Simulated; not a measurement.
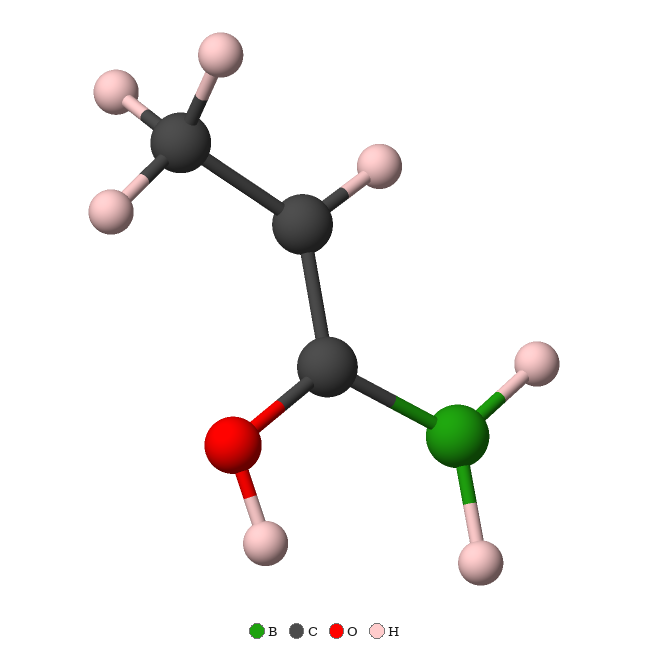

The picture comes from a calculation with the program.

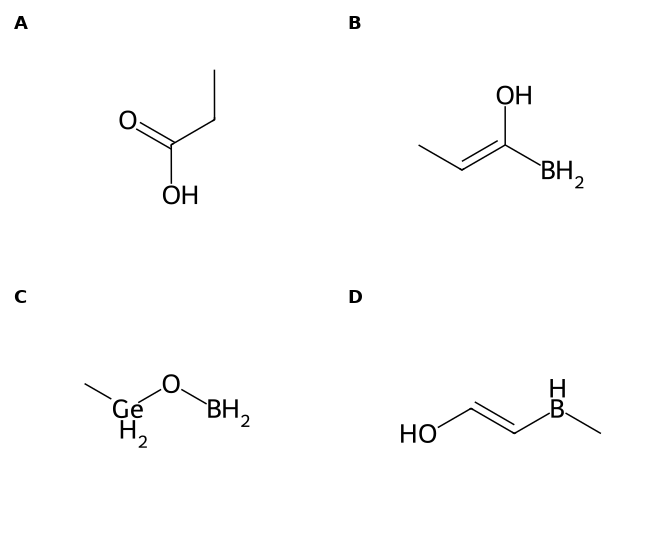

Question: The first picture shows one of the molecules drawn in the second. Which?

Answer: B, `B/C(O)=C/C`.

Timing: 4 timed runs behind this (inputs of 11 to 12 atoms) needed 6.5 to 96 s of wall time each, on 4 threads of Arm Neoverse V1 or Intel Xeon 6975P-C. The hosts were shared with other jobs. The program was a development build.
